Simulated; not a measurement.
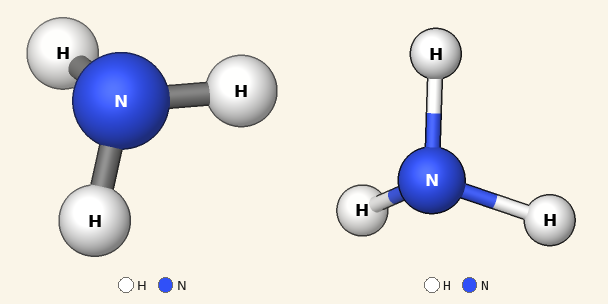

Both panels show the same species.

The geometry was computed by an optimisation with PBE0-D4/def2-TZVP.

What does the picture show?

It has 4 atoms: 1 nitrogen and 3 hydrogen (NH₃). This geometry has C3v symmetry. Coordination: 1 N trigonal pyramidal.

Cost: the PBE0-D4/def2-TZVP relaxation behind this (4 atoms in its input) took 0.75 s on 2 threads of Intel Xeon 6975P-C. The host was shared with other jobs. The program was a development build.
